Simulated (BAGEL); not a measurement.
# One shape, several levels: HF (hydrogen fluoride)

We compute a comparison of 6 runs (HF/STO-3G, HF/3-21G, HF/def2-SVP, HF/pcseg-2, B3LYP/6-31G*, NEVPT2(8,5)/def2-SVP) of HF (hydrogen fluoride). 

The calculation is run with BAGEL 1.2.2.

3 further runs of the same task are left out: 3 set aside as unsound or not needed.

**1. The structure to begin with**

The species is HF (2 atoms), meant as a singlet with charge 0. As SMILES, `F`. The shape is that of a PBE0-D4/def2-TZVP optimisation.

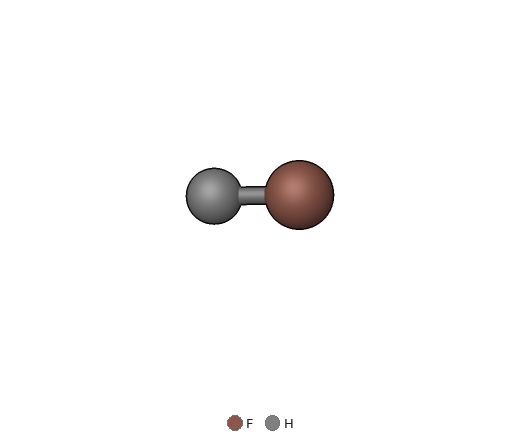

The structure, seen from a chosen angle (fluorine brown, hydrogen grey).

**2. A single-point energy at HF/STO-3G (run 1)**

input.json

```json
{ "bagel": [

{
  "title": "molecule",
  "basis": "sto-3g",
  "df_basis": "qzvpp-jkfit",
  "geometry": [
    { "atom": "F", "xyz": [    -0.73699319,     0.27325440,    -0.37114221 ] },
    { "atom": "H", "xyz": [     0.73699319,    -0.27325440,     0.37114221 ] }
  ]
},

{
  "title": "hf",
  "df": "false"
},

{
  "title": "print",
  "file": "orbitals.molden",
  "orbitals": "true"
}

]}
```

Started as:

```sh
$ BAGEL_NUM_THREADS=1 BAGEL input.json > input.out
```

The program printed:

```text
* using 1 threads per process

  ===============================================================
  ===============================================================

  *** Geometry ***

  { "atom" : "F", "xyz" : [     -0.736993,      0.273254,     -0.371142 ] },
  { "atom" : "H", "xyz" : [      0.736993,     -0.273254,      0.371142 ] },

  Number of auxiliary basis functions:       95

  Since a DF basis is specified, we compute 2- and 3-index integrals:
    o Being stored without compression. Storage requirement is 0.000 GB

  Number of basis functions:        6
  Number of electrons      :       10

    * METHOD: MOLECULE                             0.02

  *** RHF ***

  === Nuclear Repulsion ===
     5.1769523041

      * DIIS with orbital gradients will be used.

  === RHF iteration (sto-3g) ===
      0        -98.53807690          0.04546890           0.00
      1        -98.57006512          0.00732265           0.00
      2        -98.57108352          0.00100717           0.00
      3        -98.57109646          0.00003468           0.00
      4        -98.57109648          0.00000146           0.00
      5        -98.57109648          0.00000001           0.00
      6        -98.57109648          0.00000000           0.00
    * SCF iteration converged.

    * Permanent dipole moment:
           (   -0.428853,     0.159005,    -0.215966) a.u.

    * METHOD: HF                                   0.02

    * METHOD: PRINT                                0.00

  ===============================================================
```

Run time: 0.49 s. Hardware: 1 thread of Intel Xeon 6975P-C (Granite Rapids), shared host; peak memory 0.15 GiB.

**3. A single-point energy at HF/3-21G (run 2)**

hf.json

```json
{ "bagel" : [

{
  "title" : "molecule",
  "basis" : "3-21g",
  "df_basis" : "qzvpp-jkfit",
  "angstrom" : true,
  "geometry" : [
    { "atom" : "F", "xyz" : [   -0.390000,    0.144600,   -0.196400 ] },
    { "atom" : "H", "xyz" : [    0.390000,   -0.144600,    0.196400 ] }
  ]
},
{ "title" : "hf", "df" : false },
{ "title" : "print", "file" : "orbitals.molden", "orbitals" : true }

]}
```

Started as:

```sh
$ BAGEL_NUM_THREADS=1 BAGEL hf.json > hf.out
```

The program printed:

```text
* using 1 threads per process

  ===============================================================
  ===============================================================

  *** Geometry ***

  { "atom" : "F", "xyz" : [     -0.736993,      0.273254,     -0.371142 ] },
  { "atom" : "H", "xyz" : [      0.736993,     -0.273254,      0.371142 ] },

  Number of auxiliary basis functions:       95

  Since a DF basis is specified, we compute 2- and 3-index integrals:
    o Being stored without compression. Storage requirement is 0.000 GB

  Number of basis functions:       11
  Number of electrons      :       10

    * METHOD: MOLECULE                             0.02

  *** RHF ***

  === Nuclear Repulsion ===
     5.1769523111

      * DIIS with orbital gradients will be used.

  === RHF iteration (3-21g) ===
      0        -99.40166310          0.08271813           0.00
      1        -99.45049635          0.03324870           0.00
      2        -99.45968264          0.00410036           0.00
      3        -99.45987415          0.00046594           0.00
      4        -99.45987953          0.00004437           0.00
      5        -99.45987959          0.00000401           0.00
      6        -99.45987959          0.00000032           0.00
      7        -99.45987959          0.00000003           0.00
      8        -99.45987959          0.00000000           0.00
    * SCF iteration converged.

    * Permanent dipole moment:
           (   -0.719838,     0.266894,    -0.362503) a.u.

    * METHOD: HF                                   0.03

    * METHOD: PRINT                                0.00

  ===============================================================
```

Wall time 0.5 s (1 thread of Intel Xeon 6975P-C (Granite Rapids), shared host); peak memory 0.15 GiB.

Runs 3 to 4 aren't shown in full; the table further down has their settings and results.

**4. The energy at B3LYP/6-31G(d) (density fitting with qzvpp-jkfit, spherical functions) (run 5)**

input.json

```json
{ "bagel" : [

{
  "title" : "molecule",
  "basis" : "6-31gs.json",
  "df_basis" : "qzvpp-jkfit",
  "geometry" : [
    { "atom" : "F", "xyz" : [    -0.73699319,     0.27325440,    -0.37114221 ] },
    { "atom" : "H", "xyz" : [     0.73699319,    -0.27325440,     0.37114221 ] }
  ]
},

{ "title" : "ks", "xc_func" : "b3lyp" },

{ "title" : "print", "file" : "orbitals.molden", "orbitals" : true }

]}
```

The basis set 6-31G* is read from a file made from the Basis Set Exchange's data (not shown).

Started as:

```sh
$ BAGEL_NUM_THREADS=1 BAGEL input.json > input.out
```

The program printed:

```text
* using 1 threads per process

  ===============================================================
  ===============================================================

  *** Geometry ***

  { "atom" : "F", "xyz" : [     -0.736993,      0.273254,     -0.371142 ] },
  { "atom" : "H", "xyz" : [      0.736993,     -0.273254,      0.371142 ] },

  Number of auxiliary basis functions:       95

  Since a DF basis is specified, we compute 2- and 3-index integrals:
    o Being stored without compression. Storage requirement is 0.000 GB

  Number of basis functions:       16
  Number of electrons      :       10

    * METHOD: MOLECULE                             0.01

  *** Kohn-Sham DFT ***

    * Removing 1427 points whose weight is below 1.00e-10
    * Grid points: 28385

  === Nuclear Repulsion ===
     5.1769523041

       - DIIS with orbital gradients will be used.

  === KS iteration (b3lyp / 6-31gs.json) ===
      0        -94.03002093          0.32370131           0.02
      1        -93.99448795          0.35869811           0.02
      2        -97.09261249          0.31569443           0.02
      3       -100.30768515          0.07749670           0.01
      4       -100.38582021          0.04115739           0.02
      5       -100.41538455          0.01165827           0.01
      6       -100.41795069          0.00112578           0.01
      7       -100.41797364          0.00007242           0.02
      8       -100.41797374          0.00000066           0.02
      9       -100.41797374          0.00000002           0.02
     10       -100.41797374          0.00000000           0.02
    * SCF iteration converged.

    * Permanent dipole moment:
           (   -0.615808,     0.228323,    -0.310115) a.u.

    * METHOD: KS                                   0.21

    * METHOD: PRINT                                0.00

  ===============================================================
```

It took 0.65 s on 1 thread of Intel Xeon 6975P-C (Granite Rapids), shared host; peak memory 0.15 GiB.

**5. The energy at NEVPT2(8,5)/def2-SVP (density fitting with svp-jkfit) (run 6)**

input.json

```json
{ "bagel" : [

{
  "title" : "molecule",
  "basis" : "svp",
  "df_basis" : "svp-jkfit",
  "angstrom" : "true",
  "geometry" : [
    { "atom" : "F", "xyz" : [   -0.390000,    0.144600,   -0.196400 ] },
    { "atom" : "H", "xyz" : [    0.390000,   -0.144600,    0.196400 ] }
  ]
},
{ "title" : "hf" },
{ "title" : "casscf", "nstate" : 1, "nact" : 5, "nclosed" : 1, "maxiter" : 200, "natocc" : "true" },
{ "title" : "nevpt2", "nstate" : 1, "nact" : 5, "nclosed" : 1, "maxiter" : 200, "natocc" : "true", "ncore" : 1 }

]}
```

Started as:

```sh
$ BAGEL_NUM_THREADS=1 BAGEL input.json > input.out
```

The program printed:

```text
* using 1 threads per process

  ===============================================================
  ===============================================================

  *** Geometry ***

  { "atom" : "F", "xyz" : [     -0.736993,      0.273254,     -0.371142 ] },
  { "atom" : "H", "xyz" : [      0.736993,     -0.273254,      0.371142 ] },

  Number of auxiliary basis functions:       95

  Since a DF basis is specified, we compute 2- and 3-index integrals:
    o Being stored without compression. Storage requirement is 0.000 GB

  Number of basis functions:       19
  Number of electrons      :       10

    * METHOD: MOLECULE                             0.02

  *** RHF ***

  === Nuclear Repulsion ===
     5.1769523111

      * DIIS with orbital gradients will be used.

  === RHF iteration (svp) ===
      0        -99.84056372          0.05928418           0.00
      1        -99.90577193          0.03171864           0.00
      2        -99.93203433          0.00267712           0.00
      3        -99.93228053          0.00044838           0.00
      4        -99.93229037          0.00008283           0.00
      5        -99.93229080          0.00001287           0.00
      6        -99.93229081          0.00000164           0.00
      7        -99.93229081          0.00000010           0.00
      8        -99.93229081          0.00000004           0.00
      9        -99.93229081          0.00000001           0.00
    * SCF iteration converged.

    * Permanent dipole moment:
           (   -0.665184,     0.246630,    -0.334980) a.u.

    * METHOD: HF                                   0.03

  ---------------------------
      CASSCF calculation
  ---------------------------

    * nstate   :      1
    * nclosed  :      1
    * nact     :      5
    * nvirt    :     13
  === CASSCF iteration (svp) ===

    * Using the second-order algorithm

      0  0       -99.93415119     1.88e-03      0.00

      1  0       -99.95524062     4.41e-03      0.01

      2  0       -99.95661145     1.91e-03      0.01

      3  0       -99.95669436     9.55e-04      0.01

      4  0       -99.95670642     4.15e-04      0.01

      5  0       -99.95670844     1.71e-04      0.01

      6  0       -99.95670878     6.95e-05      0.01

      7  0       -99.95670883     2.82e-05      0.01

      8  0       -99.95670884     1.14e-05      0.01

      9  0       -99.95670885     4.66e-06      0.01

     10  0       -99.95670885     1.90e-06      0.01

     11  0       -99.95670885     7.78e-07      0.01

     12  0       -99.95670885     3.19e-07      0.01

     13  0       -99.95670885     1.31e-07      0.00

     14  0       -99.95670885     5.38e-08      0.00

     15  0       -99.95670885     2.22e-08      0.00

     16  0       -99.95670885     9.14e-09      0.00

    * Second-order optimization converged. *

     guess   0:   closed 1111.                open .....

  === FCI iteration ===

      0  0       -99.93187622     4.91e-02      0.00
      1  0       -99.95613867     7.76e-03      0.00
      2  0       -99.95669157     1.15e-03      0.00
      3  0       -99.95670844     1.76e-04      0.00
      4  0       -99.95670885     1.21e-05      0.00
      5  0       -99.95670885     2.78e-07      0.00
      6  0 *     -99.95670885     7.29e-15      0.00

     * ci vector, state   0, <S^2> = 0.0000
       2222.     0.9947167554
       222.2    -0.1008508566

    * METHOD: CASSCF                               0.09

    * freezing 1 orbital

  === DF-NEVPT2 calculation ===

    * 3-index integral transformation done
    * assembly done

      NEVPT2 correlation energy:   -0.1600677832      0.00

          (+0)      0.0000000000
          (+0)'     0.0000000000
          (+1)      0.0000000000
          (+1)'     0.0000000000
          (+2)      0.0000000000
          (-1)      0.0000000000
          (-1)'    -0.0464627978
          (-2)     -0.1136049855

      NEVPT2 total energy:       -100.1167766297

    * METHOD: NEVPT2                               0.04

  ===============================================================
```

Run time: 0.63 s. Hardware: 1 thread of Intel Xeon 6975P-C (Granite Rapids), shared host; peak memory 0.15 GiB.

**6. All runs side by side**

| run | level | integral approximation | iteration cap | energy (Eh) | dipole moment (D) | HOMO energy (eV) | LUMO energy (eV) | wall time |
| --- | --- | --- | --- | --- | --- | --- | --- | --- |
| 1 | HF/STO-3G | none | – | -98.571096 | 1.29 | -12.63 | 17.03 | 0.49 s |
| 2 | HF/3-21G | none | – | -99.459880 | 2.16 | -16.29 | 7.31 | 0.5 s |
| 3 | HF/def2-SVP | none | – | -99.932364 | 1.99 | -17.26 | 4.79 | 0.55 s |
| 4 | HF/pcseg-2 | none | – | -100.060672 | 1.98 | -17.68 | 2.63 | 0.87 s |
| 5 | B3LYP/6-31G* (density fitting with qzvpp-jkfit, spherical functions) | qzvpp-jkfit | – | -100.417974 | 1.85 | -10.24 | 1.87 | 0.65 s |
| 6 | NEVPT2(8,5)/def2-SVP (density fitting with svp-jkfit) | svp-jkfit | 200 | -100.116777 | – | – | – | 0.63 s |

**7. Outcome**

| quantity | value |
| --- | --- |
| run 6: total energy | -100.11678 Eh |

**Reading.** Over runs 1, 2, 3, 4, 5 the dipole moment (its size) runs from 1.29 D (HF/STO-3G) to 2.16 D (HF/3-21G). Over runs 1, 2, 3, 4, 5 the HOMO–LUMO gap runs from 12.11 eV (B3LYP/6-31G*) to 29.66 eV (HF/STO-3G). The two ends differ in method and basis. In run 1 the basis is minimal, so the values are rough. All runs together took 3.7 s, the longest 0.87 s.
